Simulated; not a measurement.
Single-point calculation of WS

- system: WS (Fm-3m, 2 atoms in the cell)
- method: DFT r2SCAN+U, scalar-relativistic, plane waves, PAW, Ueff = 6.2 eV on W d

The structure was built on a prototype by a generator; it need not be a known phase. The run did not end well. It belongs to a series of runs on one base structure; here: volume fm: 1.18 V/V0.

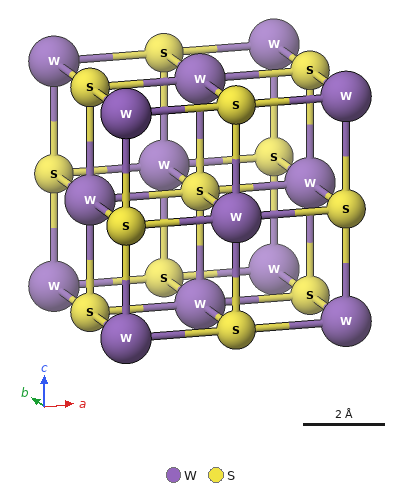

**Figure 1.** The structure (ball-and-stick view of the cell 4 times as large as that of the calculation, set on its symmetry axes, seen slightly off an axis). An atom can appear more than once, as a periodic image. Near neighbours in the periodic cell (some may lie outside the picture): W has 6 S at 2.88 Å; S has 6 W at 2.88 Å.

### What the run reported

| quantity | value |
| --- | --- |
| outcome | stopped at the time limit |
| space group (tolerance 0.01 Å) | Fm-3m (225) |
| hardware | 1 thread of Intel Xeon @ 2.50GHz (Skylake/Cascade Lake), 189 GiB of memory available, shared host |
| wall time | 44 s |
| peak memory | 0.56 GiB |

### Diagnosis

The run was cut off by its time limit, so the output is incomplete. The electronic state found may not be the lowest one.

### Input file
```yaml
crystal:
  lattice:
    - [0.0, 2.8847948015, 2.8847948015]
    - [2.8847948015, 0.0, 2.8847948015]
    - [2.8847948015, 2.8847948015, 0.0]
  atoms:
    - { symbol: W, position: [0.0, 0.0, 0.0], spin: 1.0 }
    - { symbol: S, position: [0.5, 0.5, 0.5] }
basis:
  ecutwfc: 500
kpoints:
  mp_grid: { grid: [14, 14, 14] }
hamiltonian:
  xc: r2scan
  hubbard: { sites: [{ species: W, l: d, u_eff: 6.2 }] }
scf:
  occupations: { method: gaussian, width: 0.1 }
output:
  forces: true
  stress: true
  eigenvalues: true
  populations: true
magnetization:
  spin_polarized: true
```

Command:
```bash
dft run input.yaml --threads 1 --pin off --max-ram 2560MiB --backend cpu --events-out ev --progress --plain --runs-dir out
```

### Output
```
W: projections on atomic orbitals take those of the free atom [Kr 4d10 4f14] 5s2 5p6 5d4 6s2, of charge +0.00 (hamiltonian.pseudopotentials.projection_atoms); the dataset's partial waves leave at most 6.5e-5 of an orbital's norm unspanned inside its sphere
S: projections on atomic orbitals take those of the free atom [Ne] 3s2 3p4, of charge +0.00 (hamiltonian.pseudopotentials.projection_atoms); the dataset's partial waves leave at most 1.6e-7 of an orbital's norm unspanned inside its sphere
Engine: dft, x86_64-unknown-linux-gnu
Pseudopotentials: kind: paw
Pseudopotential: W, paw, valence charge 14, recommended cutoff 500 eV (meta_gga), W.paw
Pseudopotential: S, paw, valence charge 6, recommended cutoff 500 eV (meta_gga), S.paw
Functional definition: r2SCAN
  parameter k0 = 0.174
  parameter k1 = 0.065
  parameter a1 = 4.9479
  exchange = r2scan_x(k0 = k0, k1 = k1, a1 = a1)
  correlation = r2scan_c
Crystal: 2 atoms, lattice volume = 48.015 Å³
Basis set: ecut = 500 eV, 1243 PW (Γ), exchange–correlation on 120×120×120 points (64 copies of the dense FFT grid, shifted against one another)
Bands: 15, of which v1, the nominal top of the filled ones, is band 10 counted from 1 (9 counted from 0)
Symmetry: 48 space group operations
Space group: Fm-3m (ITA 225), of the structure as read, at distance tolerance 3.6e-5 Å
Magnetic group: BNS 225.116 (UNI 1618), of the structure as read, at distance tolerance 3.6e-5 Å
k-points: 104 of 2744
Non-local potential: W, projectors of the file, l = 0: 3, l = 1: 2, l = 2: 2, l = 3: 1
Non-local potential: S, projectors of the file, l = 0: 2, l = 1: 2, l = 2: 2
PAW form: soft (Blöchl's): semilocal exchange-correlation on the pseudo side does not see the compensation charge
PAW frozen core: W, regenerated for the run's functional (the file was generated under x = pbe(κ = 0.804, μ = 0.2195149727645171), c = pbe(β = 0.06672455060314922))
PAW frozen core: S, regenerated for the run's functional (the file was generated under x = pbe(κ = 0.804, μ = 0.2195149727645171), c = pbe(β = 0.06672455060314922))
PAW one-centre angular grid: W, 590 points (default); XC on 160 Gauss nodes
PAW one-centre angular grid: S, 302 points (default); XC on 160 Gauss nodes
Initial density: superposition of atomic densities (chi_scale 0.1, normalization cell)
Starting moments: Σ|m| = 1 μB on 1 of 2 sites
Initial wavefunctions: pseudopotential atomic-orbital guess
Functional: x = r2scan, c = r2scan; τ floored in thin density (d = 2e-4 eV/Å³)
iter 1 solved again at ethr=2.91e-3 eV; its pass at ethr=3.10e-3 eV (dr2=5.82e-1 eV) is discarded
SCF iter   1: F=—  HF=-11292.096741 eV  |F-HF|=—  |Δ(HF+E_count)|=         —  Δρ=4.84e-2 (↑4.04e-2 ↓4.84e-2)  dr2=5.83e-1  dr2_τ=1.21e-1  dr2_m=7.71e-1  M=3.175 μB ∫|m|=3.176 μB  β_m=1.00  ethr=2.91e-3  ⟨swp⟩=1.0  Hψ=22350  notcnv=0
preconditioner: auto → Kerker (q_TF=auto, 2.358 Å⁻¹)  [metal: Δε(μ)=0.002 eV  Ē_g=7.757 eV  σ=0.100 eV  W_gap=0.01  n_scr=14 (ndim 8)  ℏωp=18.6 eV  f_vac=0.000  D(μ)=3.58/eV (n_scr^D=50)]
spin=Collinear: Kerker preconditioning applied to the charge; magnetization (m = ρ↑ − ρ↓) channel mixes plain (no charge-response kernel on spin).
SCF iter   2: F=—  HF=-11295.123243 eV  |F-HF|=—  |Δ(HF+E_count)|=    3.03e0  Δρ=2.22e-2 (↑2.22e-2 ↓2.17e-2)  dr2=2.29e-1  dr2_τ=2.12e-2  dr2_m=1.56e-1  M=4.000 μB ∫|m|=4.074 μB  β_m=1.00  ethr=2.91e-3  ⟨swp⟩=2.2  Hψ=6031  notcnv=0  κ⁻¹=1.0e0(r=1)
SCF iter   3: F=—  HF=-11296.418673 eV  |F-HF|=—  |Δ(HF+E_count)|=    1.30e0  Δρ=9.42e-3 (↑8.68e-3 ↓9.42e-3)  dr2=1.09e-1  dr2_τ=2.23e-3  dr2_m=8.13e-3  M=4.000 μB ∫|m|=4.246 μB  β_m=1.00  ethr=1.15e-3  ⟨swp⟩=2.4  Hψ=6082  notcnv=0  defer=50  κ⁻¹=6.3e-2(r=2)
SCF iter   4: F=—  HF=-11297.023418 eV  |F-HF|=—  |Δ(HF+E_count)|=   6.05e-1  Δρ=3.83e-3 (↑3.83e-3 ↓2.96e-3)  dr2=1.35e-2  dr2_τ=4.23e-4  dr2_m=2.48e-3  M=4.000 μB ∫|m|=4.358 μB  β_m=1.00  ethr=5.43e-4  ⟨swp⟩=2.2  Hψ=5592  notcnv=0  defer=51  κ⁻¹=2.0e-3(r=3)
SCF iter   5: F=—  HF=-11297.329413 eV  |F-HF|=—  |Δ(HF+E_count)|=   3.06e-1  Δρ=3.16e-3 (↑3.16e-3 ↓1.34e-3)  dr2=6.90e-3  dr2_τ=1.13e-4  dr2_m=1.16e-3  M=4.000 μB ∫|m|=4.427 μB  β_m=1.00  ethr=6.77e-5  ⟨swp⟩=2.4  Hψ=6068  notcnv=0  defer=53  κ⁻¹=5.3e-4(r=4)
SCF iter   6: F=—  HF=-11297.489169 eV  |F-HF|=—  |Δ(HF+E_count)|=   1.60e-1  Δρ=1.41e-3 (↑7.54e-4 ↓1.41e-3)  dr2=1.94e-3  dr2_τ=6.08e-5  dr2_m=2.74e-4  M=4.000 μB ∫|m|=4.465 μB  β_m=1.00  ethr=3.45e-5  ⟨swp⟩=2.2  Hψ=5783  notcnv=0  defer=54  κ⁻¹=3.4e-5(r=5)
SCF iter   7: F=—  HF=-11297.572350 eV  |F-HF|=—  |Δ(HF+E_count)|=   8.32e-2  Δρ=9.92e-4 (↑9.92e-4 ↓9.86e-4)  dr2=9.61e-4  dr2_τ=3.44e-5  dr2_m=2.97e-4  M=4.000 μB ∫|m|=4.502 μB  β_m=1.00  ethr=9.72e-6  ⟨swp⟩=2.4  Hψ=4601  notcnv=0  defer=54  κ⁻¹=1.5e-5(r=6)
SCF iter   8: F=—  HF=-11297.616439 eV  |F-HF|=—  |Δ(HF+E_count)|=   4.41e-2  Δρ=7.44e-4 (↑7.44e-4 ↓6.89e-4)  dr2=4.88e-4  dr2_τ=1.51e-5  dr2_m=1.56e-4  M=4.000 μB ∫|m|=4.530 μB  β_m=1.00  ethr=4.80e-6  ⟨swp⟩=2.3  Hψ=4892  notcnv=0  defer=54  κ⁻¹=1.3e-6(r=7)
SCF iter   9: F=—  HF=-11297.640218 eV  |F-HF|=—  |Δ(HF+E_count)|=   2.38e-2  Δρ=4.64e-4 (↑3.71e-4 ↓4.64e-4)  dr2=6.24e-5  dr2_τ=5.27e-6  dr2_m=6.73e-5  M=4.000 μB ∫|m|=4.549 μB  β_m=1.20  ethr=2.44e-6  ⟨swp⟩=2.5  Hψ=5122  notcnv=0  defer=54
Mixer restart at iter 9: flushing history
spin-set hold released at iteration 9 (site moments contracting): the magnetisation degrees of freedom join the quasi-Newton model from the next iteration; the mixer history was flushed
SCF iter  10: F=—  HF=-11297.653385 eV  |F-HF|=—  |Δ(HF+E_count)|=   1.32e-2  Δρ=6.17e-4 (↑6.17e-4 ↓2.15e-4)  dr2=3.10e-4  dr2_τ=1.11e-5  dr2_m=5.62e-5  M=4.000 μB ∫|m|=4.570 μB  β_m=1.20  ethr=3.12e-7  ⟨swp⟩=2.1  Hψ=5387  notcnv=0  defer=57  κ⁻¹=1.0e0(r=1)
SCF iter  11: F=—  HF=-11297.669935 eV  |F-HF|=—  |Δ(HF+E_count)|=   1.65e-2  Δρ=8.20e-4 (↑8.20e-4 ↓7.54e-4)  dr2=2.06e-3  dr2_τ=3.15e-6  dr2_m=2.51e-6  M=4.000 μB ∫|m|=4.617 μB  β_m=1.20  ethr=3.12e-7  ⟨swp⟩=3.1  Hψ=6190  notcnv=0  defer=57  κ⁻¹=4.1e-3(r=2)
SCF iter  12: F=—  HF=-11297.670861 eV  |F-HF|=—  |Δ(HF+E_count)|=   9.26e-4  Δρ=3.71e-4 (↑3.71e-4 ↓3.61e-4)  dr2=3.33e-4  dr2_τ=7.41e-6  dr2_m=4.29e-6  M=4.000 μB ∫|m|=4.623 μB  β_m=1.20  ethr=3.12e-7  ⟨swp⟩=2.9  Hψ=6325  notcnv=0  defer=60  κ⁻¹=2.4e-3(r=3)
```

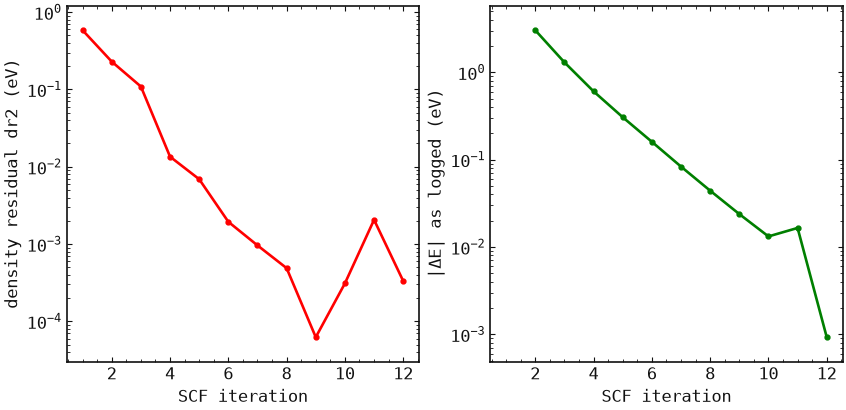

**Figure 2.** Convergence of the self-consistent field: density residual dr2 and size of the energy change against the SCF iteration. The run ended after 12 iterations.

```
Error: SIGTERM received: cancelled by the caller after 12 completed SCF iterations
```
